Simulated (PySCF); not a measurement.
```xyz
15

C     3.2916   -0.6533   -0.1731
C     2.1358   -0.4133   -0.4715
Si    0.3860   -0.0516   -0.9037
C    -0.8269   -1.2753   -0.1070
C    -1.6396   -0.3820    0.7936
C    -1.3784    0.9330    0.8321
C    -0.2753    1.4963   -0.0257
H     4.3138   -0.8629    0.0884
H     0.2889    0.0117   -2.3920
H    -0.3084   -2.0673    0.4600
H    -1.4594   -1.7920   -0.8493
H    -2.4355   -0.8136    1.4112
H    -1.9561    1.6011    1.4809
H     0.5000    1.9961    0.5799
H    -0.6525    2.2572   -0.7306
```

Geometry: PBE0-D3(BJ)/def2-SVP.

Method: PySCF, PBE0/pcSseg-1, SCF density, gas phase, non-relativistic.

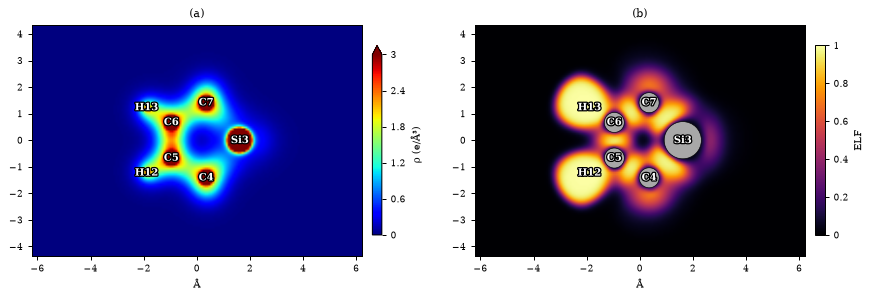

C6H8Si (SMILES C#C[SiH]1CC=CC1). (a) total electron density; (b) electron localisation function on the plane of atoms Si3, C4 and C5. Grey discs cover the atomic cores in the ELF map.

**Describe what can be read from this map.**

- The plane passes through Si, C and H nuclei.
- C–H (1.10 Å): ρ at the midpoint is about 2 e/Å³; the ELF climbs to about 1 towards the hydrogen, as it does in any bond to H: a covalent bond by its length.
- C–C (1.34 Å): ρ is about 2.3 e/Å³ halfway; the ELF peaks at about 0.95 between the atoms: a short, multiple covalent bond.
- C–Si (1.90 Å): the density is about 0.93 e/Å³ at the midpoint; the ELF peaks at about 0.95 between the atoms: a shared electron pair.

Time and hardware: the PBE0/pcSseg-1 NMR shielding run behind this (15 atoms in its input) took 27 s on one thread of Arm Neoverse V2, with a peak memory of 0.75 GiB. The host was shared with other jobs.
